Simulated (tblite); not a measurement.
# Geometry relaxation, with input and output: C₃H₁₀AlCl₂N (part 1 of 4)

The run: geometry relaxation of C₃H₁₀AlCl₂N. Method and program: GFN2-xTB geometry optimisation, gas phase (tblite 0.8.0).

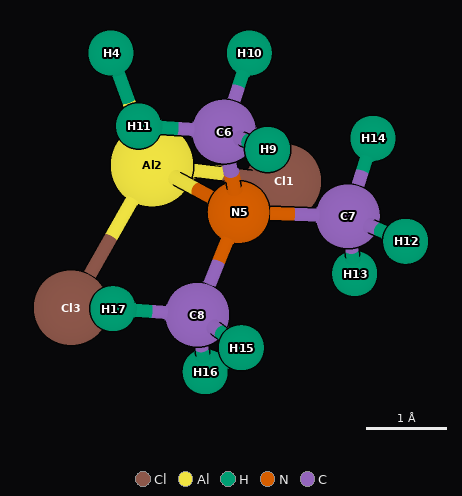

*The structure as given in the input (ball-and-stick view, seen at a tilt; atoms are numbered from 1 in the order of the input). Sticks mark near contacts.*

Input:
```
{"job": {"kind": "relax", "xc": "GFN2-xTB", "basis": "xTB"}, "charge": 0, "multiplicity": 1}
Cl    -1.772200    -0.952000    -0.010400
Al    -0.006900     0.161500    -0.036300
Cl     1.837400    -0.912700     0.018800
H     -0.015600     1.732300    -0.060600
N      0.269400    -0.272600    -1.954900
C      0.477800     0.992400    -2.631900
C     -0.933400    -0.914800    -2.416300
C      1.434900    -1.122400    -2.030700
H      0.666300     0.884400    -3.722000
H     -0.391400     1.649000    -2.472400
H      1.360700     1.495900    -2.201200
H     -0.917300    -1.210600    -3.483800
H     -1.114700    -1.836000    -1.804900
H     -1.793000    -0.261100    -2.261200
H      1.669000    -1.420700    -3.077400
H      1.241600    -2.045000    -1.429200
H      2.305300    -0.618400    -1.609000
```

The first line tells a small driver script what to run in tblite; the rest is the geometry in Å.

Command:
```bash
OMP_NUM_THREADS=1 python <driver script> task.json out
```

What the program printed:
```
step      E/eV     max force
  0    -669.97390   11.517
  1    -672.02209    6.140
  2    -673.36583    2.926
  3    -674.03892    1.332
  4    -674.36381    0.778
  5    -674.51595    0.473
  6    -674.57184    0.359
  7    -674.59167    0.273
  8    -674.60176    0.206
  9    -674.60974    0.201
 10    -674.61714    0.207
 11    -674.62334    0.174
 12    -674.62710    0.160
 13    -674.63037    0.149
 14    -674.63414    0.138
 15    -674.63677    0.144
 16    -674.63878    0.111
 17    -674.64068    0.095
 18    -674.64236    0.097
 19    -674.64357    0.073
 20    -674.64418    0.055
 21    -674.64455    0.053
 22    -674.64495    0.053
 23    -674.64535    0.061
 24    -674.64571    0.047
 25    -674.64604    0.047
 26    -674.64645    0.051
 27    -674.64703    0.071
 28    -674.64764    0.070
 29    -674.64805    0.040
 30    -674.64824    0.037
 31    -674.64839    0.040
 32    -674.64865    0.049
 33    -674.64910    0.068
 34    -674.64972    0.064
 35    -674.65032    0.052
 36    -674.65077    0.047
 37    -674.65115    0.054
 38    -674.65165    0.076
 39    -674.65234    0.080
 40    -674.65310    0.063
 41    -674.65382    0.063
 42    -674.65455    0.067
 43    -674.65534    0.082
 44    -674.65623    0.076
 45    -674.65723    0.068
 46    -674.65839    0.072
 47    -674.65975    0.088
 48    -674.66124    0.104
 49    -674.66282    0.099
 50    -674.66454    0.086
 51    -674.66631    0.110
 52    -674.66809    0.168
 53    -674.67090    0.218
 54    -674.67534    0.246
 55    -674.68751    0.263
 56    -674.69666    0.246
 57    -674.70497    0.320
 58    -674.72431    0.338
 59    -674.73237    0.304
 60    -674.74036    0.223
 61    -674.74468    0.160
 62    -674.75000    0.188
 63    -674.75462    0.164
 64    -674.75790    0.152
 65    -674.76045    0.125
 66    -674.76279    0.089
 67    -674.76504    0.087
 68    -674.76669    0.086
 69    -674.76851    0.084
 70    -674.77005    0.060
 71    -674.77101    0.065
 72    -674.77156    0.065
 73    -674.77207    0.058
 74    -674.77268    0.058
 75    -674.77343    0.059
 76    -674.77428    0.064
 77    -674.77530    0.078
 78    -674.77654    0.086
 79    -674.77776    0.082
 80    -674.77874    0.079
 81    -674.77952    0.069
 82    -674.78031    0.057
 83    -674.78099    0.050
 84    -674.78150    0.060
 85    -674.78194    0.061
 86    -674.78246    0.053
 87    -674.78312    0.057
 88    -674.78382    0.057
 89    -674.78442    0.063
 90    -674.78493    0.073
 91    -674.78544    0.063
 92    -674.78590    0.041
 93    -674.78615    0.028
 94    -674.78625    0.023
 95    -674.78631    0.025
 96    -674.78639    0.023
 97    -674.78653    0.030
 98    -674.78673    0.034
 99    -674.78695    0.039
100    -674.78716    0.043
101    -674.78732    0.038
102    -674.78747    0.028
103    -674.78759    0.019
104    -674.78767    0.015
105    -674.78770    0.014
106    -674.78774    0.016
107    -674.78779    0.014
108    -674.78786    0.025
109    -674.78795    0.032
110    -674.78806    0.031
111    -674.78815    0.018
112    -674.78820    0.015
113    -674.78824    0.013
114    -674.78826    0.012
115    -674.78829    0.009
```

Trajectory as extended XYZ (Å, eV, eV/Å), 46 of the 116 frames kept, from step=0 to step=115:
```
17
Properties=species:S:1:pos:R:3:forces:R:3 step=0 energy=-669.97390
Cl   -1.7722   -0.9520   -0.0104   -0.3790   0.6440   2.9850
Al   -0.0069    0.1615   -0.0363    0.4330  -0.2490   0.6510
Cl    1.8374   -0.9127    0.0188   -0.0850   2.0390  11.3350
H    -0.0156    1.7323   -0.0606   -0.0230  -0.5890   0.2920
N     0.2694   -0.2726   -1.9549    0.0290   0.4780  -0.4560
C     0.4778    0.9924   -2.6319    0.4450   0.4210  -0.5920
C    -0.9334   -0.9148   -2.4163   -0.3050  -1.3740  -1.5950
C     1.4349   -1.1224   -2.0307   -0.0850  -1.7730  -5.5930
H     0.6663    0.8844   -3.7220   -0.2100  -0.0850   0.4600
H    -0.3914    1.6490   -2.4724    0.2620  -0.2510  -0.1050
H     1.3607    1.4959   -2.2012   -0.3160  -0.1490  -0.0790
H    -0.9173   -1.2106   -3.4838    0.3240   0.2280   0.1320
H    -1.1147   -1.8360   -1.8049    0.3900   0.5650  -1.3120
H    -1.7930   -0.2611   -2.2612    0.1920  -0.0220  -0.3470
H     1.6690   -1.4207   -3.0774   -0.5460   0.0420  -0.5570
H     1.2416   -2.0450   -1.4292    0.0300   0.2520  -2.1580
H     2.3053   -0.6184   -1.6090   -0.1560  -0.1760  -3.0620
17
Properties=species:S:1:pos:R:3:forces:R:3 step=3 energy=-674.03892
Cl   -1.7857   -0.9000    0.1933    0.1620   0.4410   1.1300
Al    0.0155    0.1364    0.0020    0.1600  -0.3500   0.2830
Cl    1.8131   -0.7970    0.5669   -0.5080   0.5750   1.0890
H    -0.0183    1.6890   -0.0353   -0.0400  -0.3080   0.2150
N     0.2721   -0.2799   -2.0085    0.0710   0.0270   0.0480
C     0.4887    1.0044   -2.6530   -0.0140  -0.1620  -0.0480
C    -0.9398   -0.9335   -2.4769    0.1760  -0.0090  -0.3350
C     1.4245   -1.1566   -2.1653   -0.0880   0.0570  -0.4980
H     0.6570    0.8797   -3.7175    0.0210   0.0490  -0.3090
H    -0.3781    1.6378   -2.4815   -0.0650   0.0350  -0.0620
H     1.3517    1.4917   -2.2025    0.0510  -0.0200   0.0120
H    -0.8934   -1.2077   -3.5226    0.1110   0.0330  -0.4520
H    -1.0943   -1.8254   -1.8783    0.0250  -0.1800  -0.2680
H    -1.7783   -0.2723   -2.2920   -0.1410   0.0620  -0.2370
H     1.6481   -1.4415   -3.1924   -0.3200  -0.0100  -0.2780
H     1.2497   -2.0311   -1.5515    0.0540  -0.3220  -0.1870
H     2.2853   -0.6444   -1.7682    0.3460   0.0830  -0.1040
17
Properties=species:S:1:pos:R:3:forces:R:3 step=5 energy=-674.51595
Cl   -1.7790   -0.8426    0.3728    0.1880   0.2000   0.3690
Al    0.0374    0.0989    0.0423    0.0950  -0.1530   0.2950
Cl    1.7624   -0.7009    0.8941   -0.3920   0.2600  -0.0490
H    -0.0223    1.6451   -0.0073   -0.0060  -0.1730   0.0890
N     0.2759   -0.2876   -2.0352    0.0420  -0.0180   0.1000
C     0.4915    1.0005   -2.6663   -0.0250   0.0130  -0.0820
C    -0.9328   -0.9334   -2.5215   -0.0070  -0.0670  -0.0690
C     1.4195   -1.1621   -2.2367    0.1550  -0.0640   0.0570
H     0.6545    0.8815   -3.7382    0.0420   0.0950  -0.1170
H    -0.3759    1.6345   -2.4909   -0.0410   0.0040  -0.0570
H     1.3512    1.4879   -2.2031    0.0070  -0.0620  -0.0830
H    -0.8734   -1.2041   -3.5784    0.0330   0.1530  -0.0860
H    -1.0833   -1.8357   -1.9327   -0.0550  -0.1240  -0.1330
H    -1.7780   -0.2771   -2.3266   -0.0540  -0.0120  -0.2210
H     1.6151   -1.4538   -3.2772   -0.3220   0.1400   0.0490
H     1.2587   -2.0465   -1.6253    0.0850  -0.2230  -0.0790
H     2.2963   -0.6551   -1.8531    0.2550   0.0300   0.0180
17
Properties=species:S:1:pos:R:3:forces:R:3 step=8 energy=-674.60176
Cl   -1.7618   -0.7951    0.5093    0.0120  -0.0170   0.0840
Al    0.0548    0.0702    0.0911   -0.1070   0.1150   0.0690
Cl    1.7045   -0.6233    1.0946    0.0040   0.0010  -0.1430
H    -0.0240    1.6054    0.0154    0.0260  -0.0110   0.0030
N     0.2811   -0.2956   -2.0464    0.0000  -0.0140   0.0750
C     0.4914    0.9981   -2.6798   -0.0120  -0.0460   0.0090
C    -0.9285   -0.9379   -2.5507    0.0340  -0.0110   0.0420
C     1.4276   -1.1698   -2.2717   -0.0020   0.0090   0.1300
H     0.6561    0.8906   -3.7563    0.0140   0.0390   0.0110
H    -0.3771    1.6316   -2.5020   -0.0060  -0.0340  -0.0410
H     1.3511    1.4807   -2.2127    0.0100  -0.0200  -0.0900
H    -0.8583   -1.1871   -3.6154    0.0370   0.1240   0.0260
H    -1.0827   -1.8517   -1.9786   -0.0770  -0.0690  -0.0900
H    -1.7796   -0.2833   -2.3670    0.0110  -0.0370  -0.1140
H     1.5690   -1.4476   -3.3245   -0.1420   0.1320   0.0690
H     1.2738   -2.0721   -1.6796    0.1190  -0.0840  -0.0270
H     2.3204   -0.6638   -1.9090    0.0770  -0.0780  -0.0150
17
Properties=species:S:1:pos:R:3:forces:R:3 step=10 energy=-674.61714
Cl   -1.7564   -0.7914    0.5280   -0.1120  -0.0690   0.0900
Al    0.0476    0.0767    0.1050   -0.1340   0.1040  -0.0880
Cl    1.6951   -0.6159    1.0842    0.1910  -0.0770  -0.0200
H    -0.0219    1.6002    0.0181    0.0030   0.1280   0.0000
N     0.2821   -0.2975   -2.0376   -0.0350   0.0180   0.1070
C     0.4899    0.9938   -2.6810    0.0130  -0.0280   0.0290
C    -0.9252   -0.9403   -2.5489    0.0070   0.0100  -0.0050
C     1.4309   -1.1704   -2.2604   -0.0460   0.0120   0.0200
H     0.6583    0.8963   -3.7582   -0.0210  -0.0610   0.0180
H    -0.3787    1.6287   -2.5072    0.0080  -0.0450  -0.0120
H     1.3522    1.4774   -2.2230    0.0210   0.0090  -0.0220
H    -0.8536   -1.1719   -3.6157    0.0950   0.0420  -0.0370
H    -1.0911   -1.8611   -1.9908   -0.0350  -0.0240  -0.0700
H    -1.7799   -0.2870   -2.3831    0.0060  -0.0030  -0.0010
H     1.5477   -1.4320   -3.3173   -0.0310   0.0550  -0.0260
H     1.2870   -2.0855   -1.6846    0.0800  -0.0020   0.0110
H     2.3337   -0.6705   -1.9109   -0.0100  -0.0700   0.0070
17
Properties=species:S:1:pos:R:3:forces:R:3 step=13 energy=-674.63037
Cl   -1.7659   -0.8056    0.5213   -0.0320   0.0110   0.1020
Al    0.0275    0.0958    0.1005    0.0410  -0.0550   0.0250
Cl    1.7150   -0.6342    1.0141   -0.0120   0.0290  -0.0450
H    -0.0202    1.6204    0.0158   -0.0330   0.1020   0.0290
N     0.2789   -0.2962   -2.0166   -0.0010  -0.0200  -0.0210
C     0.4899    0.9881   -2.6758    0.0100  -0.0040   0.0230
C    -0.9232   -0.9406   -2.5417   -0.0080   0.0220  -0.0530
C     1.4290   -1.1688   -2.2397   -0.0060  -0.0120  -0.0600
H     0.6573    0.8904   -3.7536   -0.0360  -0.1410   0.0310
H    -0.3796    1.6226   -2.5101    0.0030  -0.0060   0.0170
H     1.3557    1.4770   -2.2315    0.0090   0.0080   0.0370
H    -0.8412   -1.1573   -3.6109    0.1130   0.0060  -0.0390
H    -1.1021   -1.8683   -1.9983    0.0180   0.0160  -0.0590
H    -1.7803   -0.2885   -2.3874   -0.0120   0.0170   0.0430
H     1.5351   -1.4130   -3.3008    0.0070  -0.0080  -0.0530
H     1.3026   -2.0923   -1.6735   -0.0150   0.0290   0.0040
H     2.3396   -0.6801   -1.8954   -0.0470   0.0060   0.0190
17
Properties=species:S:1:pos:R:3:forces:R:3 step=15 energy=-674.63677
Cl   -1.7736   -0.8047    0.5520    0.0860   0.0640   0.0300
Al    0.0222    0.0972    0.1053    0.0230   0.0050   0.0840
Cl    1.7192   -0.6287    1.0186   -0.0920   0.0580  -0.0940
H    -0.0227    1.6348    0.0210   -0.0350  -0.0540   0.0290
N     0.2773   -0.2983   -2.0100    0.0220  -0.0340  -0.0580
C     0.4913    0.9844   -2.6728   -0.0110  -0.0130   0.0180
C    -0.9222   -0.9389   -2.5486    0.0170   0.0150  -0.0170
C     1.4269   -1.1700   -2.2434    0.0130  -0.0160  -0.0220
H     0.6532    0.8745   -3.7508   -0.0130  -0.1030   0.0480
H    -0.3794    1.6180   -2.5114    0.0050   0.0150   0.0250
H     1.3582    1.4769   -2.2331   -0.0150  -0.0170   0.0230
H    -0.8212   -1.1481   -3.6194    0.0400   0.0300   0.0170
H    -1.1051   -1.8720   -2.0156    0.0250   0.0180  -0.0460
H    -1.7813   -0.2887   -2.3908    0.0140  -0.0040  -0.0030
H     1.5243   -1.4050   -3.3086    0.0250  -0.0200   0.0030
H     1.3112   -2.0952   -1.6779   -0.0630   0.0100  -0.0250
H     2.3397   -0.6867   -1.8978   -0.0430   0.0450  -0.0100
17
Properties=species:S:1:pos:R:3:forces:R:3 step=18 energy=-674.64236
Cl   -1.7696   -0.7950    0.5870    0.0250   0.0270   0.0010
Al    0.0175    0.1019    0.1193   -0.0410   0.0790  -0.0380
Cl    1.7137   -0.6161    1.0144    0.0580  -0.0060  -0.0190
H    -0.0299    1.6392    0.0299   -0.0370  -0.0530   0.0160
N     0.2778   -0.3033   -2.0070   -0.0150   0.0140   0.0610
C     0.4912    0.9788   -2.6681   -0.0070  -0.0140   0.0110
C    -0.9186   -0.9362   -2.5569    0.0140  -0.0070   0.0150
C     1.4263   -1.1728   -2.2490   -0.0140   0.0130   0.0250
H     0.6485    0.8487   -3.7435    0.0120  -0.0040   0.0020
H    -0.3784    1.6151   -2.5099    0.0090  -0.0010   0.0180
H     1.3586    1.4738   -2.2326   -0.0080  -0.0270   0.0090
H    -0.7987   -1.1343   -3.6270   -0.0340   0.0270  -0.0220
H    -1.1052   -1.8751   -2.0385    0.0170  -0.0260  -0.0050
H    -1.7799   -0.2895   -2.3968    0.0240   0.0010  -0.0290
H     1.5166   -1.3997   -3.3160    0.0530  -0.0370  -0.0040
H     1.3118   -2.0989   -1.6864   -0.0520  -0.0200  -0.0250
H     2.3364   -0.6873   -1.9023   -0.0030   0.0340  -0.0160
17
Properties=species:S:1:pos:R:3:forces:R:3 step=20 energy=-674.64418
Cl   -1.7668   -0.7935    0.5857   -0.0240   0.0090   0.0200
Al    0.0130    0.1103    0.1189    0.0190  -0.0040  -0.0430
Cl    1.7184   -0.6185    0.9888    0.0540   0.0060   0.0070
H    -0.0349    1.6405    0.0321   -0.0390   0.0270   0.0120
N     0.2770   -0.3039   -2.0018   -0.0140   0.0030   0.0200
C     0.4904    0.9762   -2.6646    0.0010  -0.0020   0.0030
C    -0.9168   -0.9355   -2.5561   -0.0060  -0.0160  -0.0010
C     1.4253   -1.1727   -2.2457   -0.0050   0.0060   0.0150
H     0.6476    0.8386   -3.7390    0.0100   0.0290  -0.0080
H    -0.3776    1.6147   -2.5070    0.0020  -0.0040   0.0070
H     1.3582    1.4714   -2.2309    0.0090  -0.0190   0.0110
H    -0.7947   -1.1287   -3.6267   -0.0300   0.0200  -0.0230
H    -1.1041   -1.8764   -2.0424    0.0110  -0.0320   0.0020
H    -1.7780   -0.2892   -2.3973    0.0020   0.0040  -0.0190
H     1.5210   -1.4005   -3.3128    0.0210  -0.0150   0.0110
H     1.3067   -2.0996   -1.6857   -0.0220  -0.0170  -0.0150
H     2.3332   -0.6838   -1.8988    0.0090   0.0060   0.0000
17
Properties=species:S:1:pos:R:3:forces:R:3 step=23 energy=-674.64535
Cl   -1.7671   -0.7898    0.5895    0.0140   0.0190   0.0060
Al    0.0144    0.1121    0.1145    0.0210  -0.0340   0.0220
Cl    1.7261   -0.6163    0.9826   -0.0020   0.0340  -0.0180
H    -0.0431    1.6432    0.0352   -0.0250   0.0170   0.0040
N     0.2754   -0.3046   -1.9996    0.0080  -0.0210  -0.0570
C     0.4903    0.9749   -2.6629    0.0050   0.0040  -0.0010
C    -0.9170   -0.9373   -2.5567   -0.0100  -0.0010  -0.0160
C     1.4245   -1.1725   -2.2438    0.0090  -0.0190  -0.0070
H     0.6486    0.8381   -3.7376    0.0030   0.0260   0.0080
H    -0.3767    1.6144   -2.5046    0.0020   0.0030   0.0030
H     1.3591    1.4674   -2.2283    0.0080  -0.0080   0.0110
H    -0.7972   -1.1238   -3.6297   -0.0070   0.0010   0.0090
H    -1.1017   -1.8808   -2.0448   -0.0020   0.0060  -0.0210
H    -1.7770   -0.2889   -2.4001   -0.0150  -0.0160   0.0120
H     1.5259   -1.4032   -3.3104   -0.0110   0.0160   0.0160
H     1.3009   -2.1018   -1.6884    0.0110   0.0010   0.0100
H     2.3324   -0.6816   -1.8982   -0.0080  -0.0260   0.0220
17
Properties=species:S:1:pos:R:3:forces:R:3 step=26 energy=-674.64645
Cl   -1.7651   -0.7810    0.6044    0.0150  -0.0010  -0.0100
Al    0.0170    0.1115    0.1157   -0.0240   0.0450   0.0070
Cl    1.7338   -0.6052    0.9780    0.0210   0.0230  -0.0100
H    -0.0565    1.6477    0.0408   -0.0040  -0.0410  -0.0070
N     0.2745   -0.3084   -2.0023   -0.0050   0.0110   0.0220
C     0.4911    0.9729   -2.6608    0.0080   0.0020   0.0000
C    -0.9177   -0.9391   -2.5616    0.0010   0.0150  -0.0090
C     1.4244   -1.1755   -2.2434   -0.0120  -0.0070  -0.0060
H     0.6497    0.8394   -3.7354    0.0060   0.0230  -0.0120
H    -0.3753    1.6134   -2.5020    0.0110   0.0000   0.0110
H     1.3616    1.4611   -2.2246   -0.0010   0.0010   0.0140
H    -0.7973   -1.1156   -3.6352   -0.0050  -0.0260  -0.0250
H    -1.1003   -1.8864   -2.0560   -0.0110   0.0130  -0.0200
H    -1.7783   -0.2918   -2.4037   -0.0160  -0.0190   0.0340
H     1.5261   -1.4022   -3.3090    0.0090  -0.0050  -0.0420
H     1.2985   -2.1065   -1.6922    0.0160  -0.0030   0.0250
H     2.3317   -0.6849   -1.8958   -0.0100  -0.0300   0.0300
17
Properties=species:S:1:pos:R:3:forces:R:3 step=28 energy=-674.64764
Cl   -1.7613   -0.7735    0.6108   -0.0120  -0.0320  -0.0040
Al    0.0182    0.1148    0.1159   -0.0210   0.0610  -0.0190
Cl    1.7464   -0.5934    0.9603    0.0260   0.0250   0.0080
H    -0.0722    1.6503    0.0448    0.0160  -0.0370  -0.0140
N     0.2732   -0.3118   -2.0052   -0.0140   0.0240   0.0640
C     0.4930    0.9716   -2.6582    0.0070   0.0010   0.0030
C    -0.9193   -0.9396   -2.5667    0.0040   0.0070   0.0020
C     1.4235   -1.1798   -2.2420   -0.0200   0.0080   0.0000
H     0.6520    0.8452   -3.7335    0.0100   0.0100  -0.0170
H    -0.3725    1.6129   -2.4972    0.0150   0.0010   0.0150
H     1.3645    1.4545   -2.2182   -0.0040   0.0110   0.0120
H    -0.8004   -1.1110   -3.6409   -0.0060  -0.0160  -0.0370
H    -1.0999   -1.8899   -2.0675   -0.0080  -0.0100  -0.0030
H    -1.7820   -0.2971   -2.4014   -0.0040  -0.0030   0.0210
H     1.5295   -1.4016   -3.3080    0.0180  -0.0250  -0.0380
H     1.2968   -2.1105   -1.6902   -0.0040  -0.0100  -0.0010
H     2.3286   -0.6918   -1.8860   -0.0020  -0.0130   0.0090
17
Properties=species:S:1:pos:R:3:forces:R:3 step=31 energy=-674.64839
Cl   -1.7599   -0.7731    0.6097    0.0050  -0.0300  -0.0040
Al    0.0187    0.1189    0.1139   -0.0060  -0.0180   0.0040
Cl    1.7544   -0.5847    0.9531   -0.0100   0.0390  -0.0020
H    -0.0785    1.6490    0.0445    0.0170   0.0220  -0.0180
N     0.2719   -0.3122   -2.0052    0.0030  -0.0090  -0.0190
C     0.4947    0.9719   -2.6570    0.0020   0.0020   0.0070
C    -0.9205   -0.9397   -2.5689   -0.0030  -0.0070   0.0030
C     1.4218   -1.1818   -2.2420    0.0010  -0.0050   0.0000
H     0.6544    0.8510   -3.7335    0.0060  -0.0050   0.0150
H    -0.3698    1.6136   -2.4932    0.0050   0.0080   0.0070
H     1.3656    1.4525   -2.2131    0.0010   0.0090   0.0040
H    -0.8050   -1.1114   -3.6450   -0.0010   0.0150   0.0150
H    -1.0998   -1.8915   -2.0715   -0.0010  -0.0070  -0.0040
H    -1.7844   -0.3001   -2.3971    0.0050   0.0020  -0.0010
H     1.5341   -1.4044   -3.3090   -0.0070  -0.0030   0.0210
H     1.2942   -2.1123   -1.6891   -0.0160  -0.0070  -0.0200
H     2.3261   -0.6963   -1.8799   -0.0010  -0.0050  -0.0080
17
Properties=species:S:1:pos:R:3:forces:R:3 step=33 energy=-674.64910
Cl   -1.7586   -0.7781    0.6135    0.0360  -0.0140  -0.0160
Al    0.0172    0.1216    0.1133   -0.0080  -0.0590   0.0200
Cl    1.7591   -0.5682    0.9536   -0.0240   0.0360  -0.0110
H    -0.0801    1.6495    0.0415    0.0030   0.0460  -0.0190
N     0.2708   -0.3132   -2.0051    0.0170  -0.0260  -0.0610
C     0.4966    0.9720   -2.6548   -0.0040   0.0010   0.0110
C    -0.9215   -0.9407   -2.5711   -0.0030   0.0010   0.0030
C     1.4197   -1.1839   -2.2429    0.0170  -0.0230  -0.0020
H     0.6576    0.8540   -3.7319    0.0000  -0.0070   0.0350
H    -0.3662    1.6150   -2.4884   -0.0100   0.0070  -0.0060
H     1.3665    1.4527   -2.2084    0.0050  -0.0110   0.0010
H    -0.8074   -1.1086   -3.6487    0.0020   0.0250   0.0430
H    -1.1002   -1.8953   -2.0774    0.0090   0.0150  -0.0080
H    -1.7854   -0.3022   -2.3947    0.0020  -0.0010  -0.0090
H     1.5359   -1.4079   -3.3096   -0.0250   0.0230   0.0240
H     1.2897   -2.1160   -1.6939   -0.0170  -0.0090   0.0000
H     2.3245   -0.7013   -1.8785    0.0000  -0.0020  -0.0040
```

The GFN2-xTB geometry optimisation behind this (17 atoms in its input) took 2.7 s of wall time on one thread of Intel Xeon Platinum 8259CL. The host was shared with other jobs.
